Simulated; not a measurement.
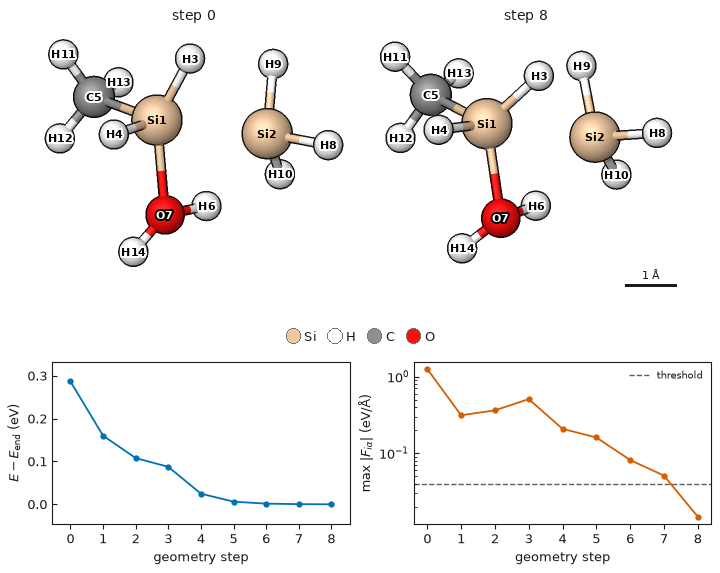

First and last geometry of a constrained relaxation of CH$_{10}$OSi$_{2}$, with the history of the run. Style: ball-and-stick. Shown from a free direction.

The reaction that was planned forms Si1–O7, Si2–H6 and breaks Si1–Si2, H6–O7 (atoms numbered from 1 in input order).

The calculation used RKS PBE0-D4/def2-SVP. Set-up: held fixed: the distance between atoms 1 (Si) and 7 (O), the distance between atoms 2 (Si) and 6 (H), the distance between atoms 1 (Si) and 2 (Si), the distance between atoms 6 (H) and 7 (O), counting from 1; force threshold 0.04 eV/Å; at most 150 steps.

Question: Did the run converge, and what did it change?

Answer: It converged. The energy falls by 0.287 eV in 8 geometry steps. The largest force component left free by the constraints goes from 1.3 to 0.015 eV/Å. The atom that moves furthest after the best rigid fit is H3 (0.48 Å). By element the largest moves are H 0.48 Å, O 0.27 Å, Si 0.12 Å, C 0.11 Å. Near-neighbour distances that change, for instance: Si2–H8 1.472 → 1.503 Å, Si2–H10 1.482 → 1.510 Å, Si1–H4 1.488 → 1.511 Å, Si1–C5 1.900 → 1.878 Å. Among the angles between lasting bonds that change: H3–Si1–O7 144.5° → 120.9°, Si1–O7–H14 131.7° → 119.2°, H6–O7–H14 134.5° → 122.5°.

| step | E − E(0), eV | largest force component, eV/Å |
| --- | --- | --- |
| 0 | 0.0000 | 1.2533 |
| 1 | -0.1267 | 0.3128 |
| 2 | -0.1790 | 0.3621 |
| 3 | -0.1995 | 0.5087 |
| 4 | -0.2621 | 0.2077 |
| 5 | -0.2808 | 0.1602 |
| 6 | -0.2854 | 0.0813 |
| 7 | -0.2866 | 0.0508 |
| 8 | -0.2870 | 0.0148 |

Timing: the PBE0-D4/def2-SVP run behind this (14 atoms in its input) took 8.5 s on 8 threads of Arm Neoverse V2. The command was `dft run in.yaml --threads 8 --pin off --events-out ev --progress --plain --max-ram 19148MiB`. The host was shared with other jobs. The program was a development build.
